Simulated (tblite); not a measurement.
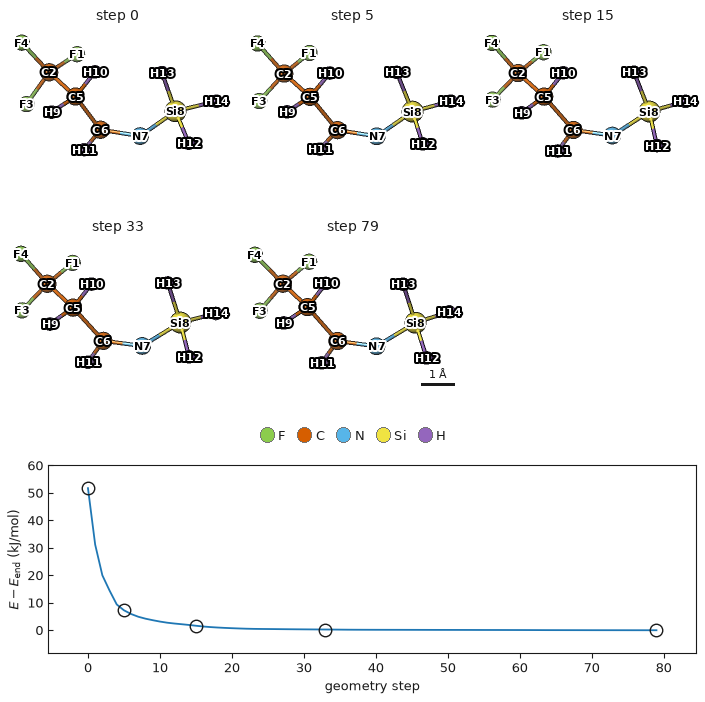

Frames of a relaxation of C₃H₆F₃NSi, marked on the history of the run. Style: ball-and-stick. Shown at a tilt.

Method: GFN2-xTB geometry optimisation, gas phase in tblite. 

Q: What happens along the run?

A: Over 79 geometry steps the energy falls by 51.7 kJ/mol. The atom that moves furthest after the best rigid fit is H13 (0.24 Å). Largest moves by element: H 0.24 Å, F 0.21 Å, N 0.16 Å, Si 0.16 Å, C 0.13 Å. Among the contacts that change: C2–F4 1.390 → 1.343 Å, C5–C6 1.477 → 1.515 Å, C2–F3 1.377 → 1.341 Å, Si8–H12 1.489 → 1.459 Å. Among the angles between lasting bonds that change: H12–Si8–H14 104.1° → 114.5°, F3–C2–C5 104.9° → 112.5°, F1–C2–F4 113.9° → 106.5°. From step 0 to 5: F3 moves most (0.12 Å), energy −44.5 kJ/mol. From step 5 to 15: H11 moves most (0.11 Å), energy −5.63 kJ/mol. From step 15 to 33: H13 moves most (0.13 Å), energy −1.37 kJ/mol. From step 33 to 79: H12 moves most (0.11 Å), energy −0.27 kJ/mol.

The GFN2-xTB geometry optimisation behind this (14 atoms in its input) took 0.73 s of wall time on one thread of Intel Xeon Platinum 8259CL, with a peak memory of 0.18 GiB. The host was shared with other jobs, which can slow a run.
